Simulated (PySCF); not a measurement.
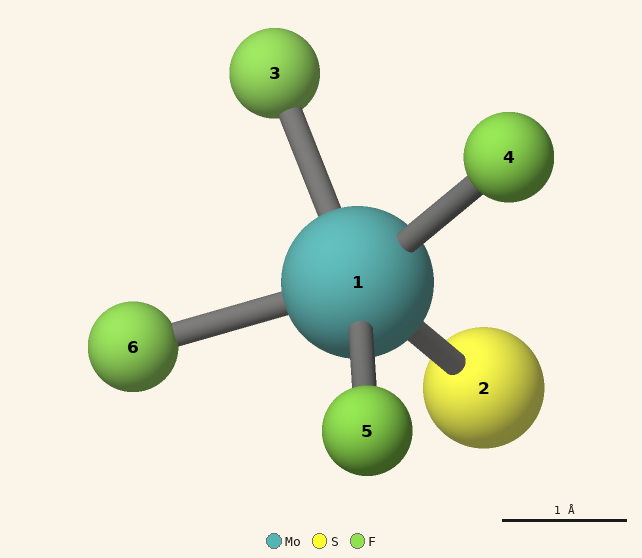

The view is orthographic, and the bar gives the scale. The species has charge −1 and is a spin doublet. The computed structure is the end point of a PBE0-D3(BJ)/def2-SVP optimisation. No frequency run is at hand to confirm it as a minimum. Other spin states may lie lower.

Reconstruct the coordinates (Å) as seen: x to the right, y up, z towards the viewer, origin at the mean of the atomic positions.

```xyz
6
MoSF4
Mo   0.03  -0.02  -0.04
S    1.05  -0.88  -1.69
F   -0.65   1.68  -0.55
F    1.26   0.99   0.98
F    0.11  -1.23   1.42
F   -1.80  -0.54  -0.12
```

Run time: the PBE0-D3(BJ)/def2-SVP geometry optimisation behind this (6 atoms in its input) took 41 s of wall time on one thread (processor not recorded).
